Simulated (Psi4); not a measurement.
Excited-state calculation of P2

P2 (diphosphorus), SMILES P#P, computed with TDA (PBE)/cc-pVDZ, RKS (Psi4 1.11).

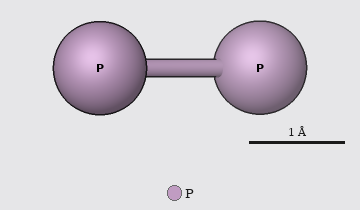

Fig. 1: The structure (ball-and-stick view, seen at a tilt). Bond lengths as drawn: P–P 1.89 Å.

Input (input.in):
```python
memory 1600 MB

molecule system {
  P      0.00000000     0.00000000     0.00000000
  P      0.00000000     0.00000000     3.57800744
  units au
  symmetry c1
}

set globals {
  basis                cc-pVDZ
  puream               true
  scf_type             pk
  dft_radial_points    99
  dft_spherical_points 590
  save_jk              true
}

from psi4.driver.procrouting.response.scf_response import tdscf_excitations
energy_value, wavefunction = energy("pbe", return_wfn=True)
states = tdscf_excitations(wavefunction, states=12, tda=True)
```

Run on 1 thread of INTEL XEON PLATINUM @ 2.30GHz (Emerald Rapids), 24 GiB of memory available, shared host.

Command:
```bash
psi4 -i input.in -o input.out -n 1
```

Log:
```
Psi4 1.11 release

   => Loading Basis Set <=

    Name: CC-PVDZ
    Role: ORBITAL
    Keyword: BASIS

         ---------------------------------------------------------
                                   SCF
                              RKS Reference
                        1 Threads,   1525 MiB Core
         ---------------------------------------------------------

  ==> Geometry <==

    Molecular point group: c1
    Full point group: D_inf_h

    Geometry (in Bohr), charge = 0, multiplicity = 1:

       Center              X                  Y                   Z               Mass
    ------------   -----------------  -----------------  -----------------  -----------------
         P            0.000000000000     0.000000000000    -1.789003720000    30.973761998420
         P            0.000000000000     0.000000000000     1.789003720000    30.973761998420

  Running in c1 symmetry.

  Rotational constants: A = ************  B =      0.30363  C =      0.30363 [cm^-1]
  Rotational constants: A = ************  B =   9102.66362  C =   9102.66362 [MHz]
  Nuclear repulsion =   62.884162141373302

  Charge       = 0
  Multiplicity = 1
  Electrons    = 30
  Nalpha       = 15
  Nbeta        = 15

  ==> Algorithm <==

  SCF Algorithm Type is PK.
  DIIS enabled.
  MOM disabled.
  Fractional occupation disabled.
  Guess Type is SAD.
  Energy threshold   = 1.00e-06
  Density threshold  = 1.00e-06
  Integral threshold = 1.00e-12

  ==> Primary Basis <==

  Basis Set: CC-PVDZ
    Blend: CC-PVDZ
    Number of shells: 16
    Number of basis functions: 36
    Number of Cartesian functions: 38
    Spherical Harmonics?: true
    Max angular momentum: 2

  ==> DFT Potential <==

   => LibXC <=

    Version 7.1.2

   => Composite Functional: PBE <=

    PBE GGA Exchange-Correlation Functional

    Deriv               =              1
    GGA                 =           TRUE
    Meta                =          FALSE

    Exchange Hybrid     =          FALSE
    MP2 Hybrid          =          FALSE

   => Exchange Functionals <=

    1.0000     XC_GGA_X_PBE

   => Correlation Functionals <=

    1.0000     XC_GGA_C_PBE

   => LibXC Density Thresholds  <==

    XC_GGA_C_PBE:  1.00E-12
    XC_GGA_X_PBE:  1.00E-15

   => Molecular Quadrature <=

    Radial Scheme          =       TREUTLER
    Pruning Scheme         =           NONE
    Nuclear Scheme         =       TREUTLER

    Blocking Scheme        =         OCTREE
    BS radius alpha        =              1
    Pruning alpha          =              1
    Radial Points          =             99
    Spherical Points       =            590
    Total Points           =         105512
    Total Blocks           =            866
    Max Points             =            255
    Max Functions          =             36
    Weights Tolerance      =       1.00E-15

  ==> Integral Setup <==

  Using in-core PK algorithm.
   Calculation information:
      Number of atoms:                   2
      Number of AO shells:              16
      Number of primitives:            100
      Number of atomic orbitals:        38
      Number of basis functions:        36

      Integral cutoff                 1.00e-12
      Number of threads:                 1

  Performing in-core PK
  Using 444222 doubles for integral storage.
  We computed 9316 shell quartets total.
  Whereas there are 9316 unique shell quartets.

  ==> DiskJK: Disk-Based J/K Matrices <==

    J tasked:                  Yes
    K tasked:                   No
    wK tasked:                  No
    Memory [MiB]:             1034
    Schwarz Cutoff:          1E-12

  Cached 100.0% of DFT collocation blocks in 0.107 [GiB].

  Minimum eigenvalue in the overlap matrix is 1.1463302979E-02.
  Reciprocal condition number of the overlap matrix is 3.7940015856E-03.
    Using symmetric orthogonalization.

  ==> Pre-Iterations <==

  SCF Guess: Superposition of Atomic Densities via on-the-fly atomic UHF (no occupation information).

   -------------------------
    Irrep   Nso     Nmo
   -------------------------
     A         36      36
   -------------------------
    Total      36      36
   -------------------------

  ==> Iterations <==

                        Total Energy        Delta E     RMS |[F,P]|

   @RKS iter SAD:  -682.13092438080866   -6.82131e+02   0.00000e+00
   @RKS iter   1:  -682.31402625832777   -1.83102e-01   8.11489e-03 DIIS/ADIIS
   @RKS iter   2:  -682.32039959888334   -6.37334e-03   7.74641e-03 DIIS/ADIIS
   @RKS iter   3:  -682.38166453144595   -6.12649e-02   5.09534e-04 DIIS/ADIIS
   @RKS iter   4:  -682.38193117340461   -2.66642e-04   4.08499e-05 DIIS
   @RKS iter   5:  -682.38193290053550   -1.72713e-06   2.11999e-06 DIIS
   @RKS iter   6:  -682.38193290588140   -5.34590e-09   6.90931e-08 DIIS
  Energy and wave function converged.

  ==> Post-Iterations <==

   Electrons on quadrature grid:
      Ntotal   =   29.9999997439 ; deviation = -2.561e-07

    Orbital Energies [Eh]
    ---------------------

    Doubly Occupied:

       1A    -76.339660     2A    -76.339659     3A     -6.329082
       4A     -6.328811     5A     -4.546992     6A     -4.546992
       7A     -4.546813     8A     -4.546813     9A     -4.543849
      10A     -4.541703    11A     -0.622790    12A     -0.418909
      13A     -0.259422    14A     -0.258371    15A     -0.258371

    Virtual:

      16A     -0.118417    17A     -0.118417    18A      0.054521
      19A      0.205073    20A      0.286853    21A      0.286853
      22A      0.338387    23A      0.360009    24A      0.360009
      25A      0.369527    26A      0.398571    27A      0.398571
      28A      0.430025    29A      0.430025    30A      0.491826
      31A      0.491826    32A      0.574973    33A      0.703279
      34A      0.733291    35A      0.733291    36A      1.100799

    Final Occupation by Irrep:
              A
    DOCC [    15 ]
    NA   [    15 ]
    NB   [    15 ]

  @RKS Final Energy:  -682.38193290588140

   => Energetics <=

    Nuclear Repulsion Energy =             62.8841621413733023
    One-Electron Energy =               -1069.0202092157364859
    Two-Electron Energy =                 369.8611446887813941
    DFT Exchange-Correlation Energy =     -46.1070305202996522
    Empirical Dispersion Energy =           0.0000000000000000
    VV10 Nonlocal Energy =                  0.0000000000000000
    Total Energy =                       -682.3819329058813992

Computation Completed

Properties will be evaluated at   0.000000,   0.000000,   0.000000 [a0]

Properties computed using the SCF density matrix

 Multipole Moments:

 ------------------------------------------------------------------------------------
     Multipole            Electronic (a.u.)      Nuclear  (a.u.)        Total (a.u.)
 ------------------------------------------------------------------------------------

 L = 1.  Multiply by 2.5417464519 to convert [e a0] to [Debye]
 Dipole X            :         -0.0000000            0.0000000           -0.0000000
 Dipole Y            :          0.0000000            0.0000000            0.0000000
 Dipole Z            :         -0.0000000            0.0000000           -0.0000000
 Magnitude           :                                                    0.0000000

 ------------------------------------------------------------------------------------

	total time  =          2 seconds =       0.03 minutes

******************************************************************************************
**********                               WARNING                                **********
**********       The names of excited state variables changed between 1.5       **********
**********     and 1.6. For a quick solution, remove the symmetry specifier     **********
**********   from the variable name. For full details, see 'Notes on Psivars'   **********
**********                        in the documentation.                         **********
******************************************************************************************

         ---------------------------------------------------------
                         TDSCF excitation energies
         ---------------------------------------------------------

  ==> Options <==

     Residual threshold  : 1.0000e-04
     Initial guess       : denominators
     Reference           : RHF
     Solver type         : TDA (Davidson)

  ==> Requested Excitations <==

      12 singlet states with A symmetry

  ==> Seeking the lowest 12 singlet states with A symmetry

                         Generalized Davidson Solver

  ==> Options <==

    Max number of iterations        = 60
    Eigenvector tolerance           = 1.0000e-04
    Max number of expansion vectors = 2400

  => Iterations <=
                           Max[D[value]]     Max[|R|]   # vectors
  DavidsonSolver iter   1:   4.74506e-01  6.54141e-02     48
  DavidsonSolver iter   2:   8.76192e-03  3.85507e-03     59
  DavidsonSolver iter   3:   6.21991e-06  1.34778e-04     68
  DavidsonSolver iter   4:   6.77279e-09  8.39951e-05     69      Converged

******************************************************************************************
**********                               WARNING                                **********
**********  Length-gauge rotatory strengths are **NOT** gauge-origin invariant  **********
******************************************************************************************

                                    Excitation Energy         Total Energy        Oscillator Strength             Rotatory Strength
     #   Sym: GS->ES (Trans)        au              eV              au          au (length)    au (velocity)    au (length)    au (velocity)
    ---- -------------------- --------------- --------------- --------------- --------------- --------------- --------------- ---------------
     1        A->A (1 A)       0.13995         3.80834        -682.24198       0.0000          0.0000         -0.0000          0.0000
     2        A->A (1 A)       0.15340         4.17430        -682.22853       0.0000          0.0000         -0.0000         -0.0000
     3        A->A (1 A)       0.15340         4.17430        -682.22853       0.0000          0.0000         -0.0000          0.0000
     4        A->A (1 A)       0.16248         4.42140        -682.21945       0.0000          0.0000          0.0000         -0.0000
     5        A->A (1 A)       0.16248         4.42140        -682.21945       0.0000          0.0000         -0.0000          0.0000
     6        A->A (1 A)       0.26845         7.30484        -682.11349       0.1522          0.0851         -0.0000          0.0000
     7        A->A (1 A)       0.32371         8.80856        -682.05822       0.0000          0.0000          0.0000          0.0000
     8        A->A (1 A)       0.32371         8.80856        -682.05822       0.0000          0.0000         -0.0000         -0.0000
     9        A->A (1 A)       0.34782         9.46469        -682.03411       0.1752          0.0535          0.0000          0.0000
     10       A->A (1 A)       0.34782         9.46469        -682.03411       0.1752          0.0535         -0.0000         -0.0000
     11       A->A (1 A)       0.44012         11.97624       -681.94181       4.7589          1.2972         -0.0000         -0.0000
     12       A->A (1 A)       0.47380         12.89270       -681.90813       0.0000          0.0000          0.0000          0.0000

Contributing excitations
Only contributions with abs(coeff) > 1.00e-01 will be printed:

Excited State    1 (1 A):   0.13995 au   325.56 nm f = 0.0000
  Sums of squares: Xssq =  1.000000e+00
     14a  ->  16a     0.123203 ( 1.518%)
     14a  ->  17a     0.696291 (48.482%)
     15a  ->  16a    -0.696291 (48.482%)
     15a  ->  17a     0.123203 ( 1.518%)

Excited State    2 (1 A):   0.15340 au   297.02 nm f = 0.0000
  Sums of squares: Xssq =  1.000000e+00
     14a  ->  16a     0.323076 (10.438%)
     14a  ->  17a     0.628573 (39.510%)
     15a  ->  16a     0.628573 (39.510%)
     15a  ->  17a    -0.323076 (10.438%)

Excited State    3 (1 A):   0.15340 au   297.02 nm f = 0.0000
  Sums of squares: Xssq =  1.000000e+00
     14a  ->  16a     0.628573 (39.510%)
     14a  ->  17a    -0.323076 (10.438%)
     15a  ->  16a    -0.323076 (10.438%)
     15a  ->  17a    -0.628573 (39.510%)

Excited State    4 (1 A):   0.16248 au   280.42 nm f = 0.0000
  Sums of squares: Xssq =  1.000000e+00
     13a  ->  17a     0.993941 (98.792%)

Excited State    5 (1 A):   0.16248 au   280.42 nm f = 0.0000
  Sums of squares: Xssq =  1.000000e+00
     13a  ->  16a     0.993941 (98.792%)

Excited State    6 (1 A):   0.26845 au   169.73 nm f = 0.1522
  Sums of squares: Xssq =  1.000000e+00
     13a  ->  18a     0.646983 (41.859%)
     14a  ->  16a     0.519580 (26.996%)
     15a  ->  17a     0.519580 (26.996%)

Excited State    7 (1 A):   0.32371 au   140.75 nm f = 0.0000
  Sums of squares: Xssq =  1.000000e+00
     14a  ->  18a     0.230420 ( 5.309%)
     15a  ->  18a    -0.967769 (93.658%)

Excited State    8 (1 A):   0.32371 au   140.75 nm f = 0.0000
  Sums of squares: Xssq =  1.000000e+00
     14a  ->  18a     0.967769 (93.658%)
     15a  ->  18a     0.230420 ( 5.309%)

Excited State    9 (1 A):   0.34782 au   131.00 nm f = 0.1752
  Sums of squares: Xssq =  1.000000e+00
     12a  ->  16a    -0.956555 (91.500%)
     13a  ->  20a    -0.143599 ( 2.062%)
     14a  ->  19a    -0.160197 ( 2.566%)
     14a  ->  23a     0.105282 ( 1.108%)
     15a  ->  24a     0.105282 ( 1.108%)

Excited State   10 (1 A):   0.34782 au   131.00 nm f = 0.1752
  Sums of squares: Xssq =  1.000000e+00
     12a  ->  17a    -0.956555 (91.500%)
     13a  ->  21a    -0.143599 ( 2.062%)
     14a  ->  24a     0.105282 ( 1.108%)
     15a  ->  19a    -0.160197 ( 2.566%)
     15a  ->  23a    -0.105282 ( 1.108%)

Excited State   11 (1 A):   0.44012 au   103.53 nm f = 4.7589
  Sums of squares: Xssq =  1.000000e+00
     11a  ->  18a    -0.118500 ( 1.404%)
     12a  ->  22a     0.123039 ( 1.514%)
     13a  ->  18a     0.725163 (52.586%)
     13a  ->  25a    -0.294363 ( 8.665%)
     14a  ->  16a    -0.388170 (15.068%)
     14a  ->  29a    -0.127705 ( 1.631%)
     15a  ->  17a    -0.388170 (15.068%)
     15a  ->  28a    -0.127705 ( 1.631%)

Excited State   12 (1 A):   0.47380 au   96.17 nm f = 0.0000
  Sums of squares: Xssq =  1.000000e+00
     12a  ->  18a    -0.523154 (27.369%)
     13a  ->  19a    -0.843001 (71.065%)

******************************************************************************************
**********                               WARNING                                **********
**********       The names of excited state variables changed between 1.5       **********
**********     and 1.6. For a quick solution, remove the symmetry specifier     **********
**********   from the variable name. For full details, see 'Notes on Psivars'   **********
**********                        in the documentation.                         **********
******************************************************************************************

    Psi4 run time: 0:00:05.96
```

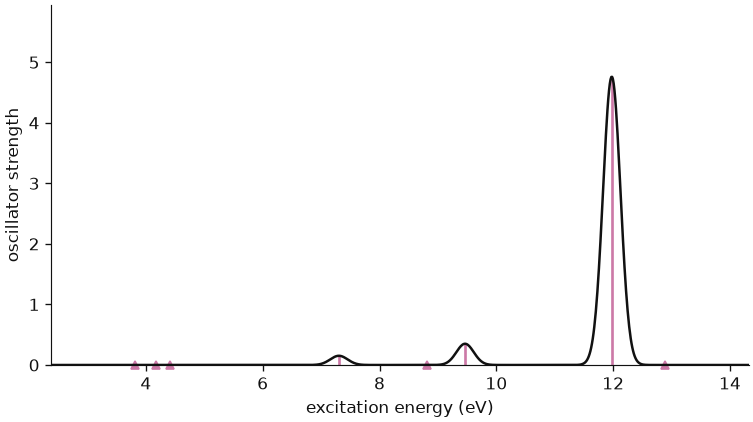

Fig. 2: Computed excitations as sticks (degenerate states added up, dark ones marked on the axis), with a Gaussian envelope of 0.35 eV full width at half maximum, scaled to the tallest. Of the 12 states the lowest lies at 3.81 eV (f = 0.000); the strongest line is at 11.98 eV, or 104 nm (f = 4.759).

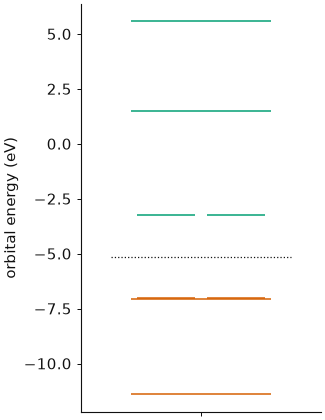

Fig. 3: Orbital energies near the frontier; the dotted line parts filled from empty levels, and levels within 0.02 eV of each other stand side by side. Highest filled −7.03 eV, lowest empty −3.22 eV, 3.81 eV apart.

Key numbers:

```csv
quantity,value
outcome,converged
total energy,−682.381933 hartree
basis functions,36
HOMO,−7.03 eV
LUMO,−3.22 eV
dipole moment,0.00 D
lowest excitation,3.81 eV
wall time,6.9 s
peak memory,0.41 GiB
```
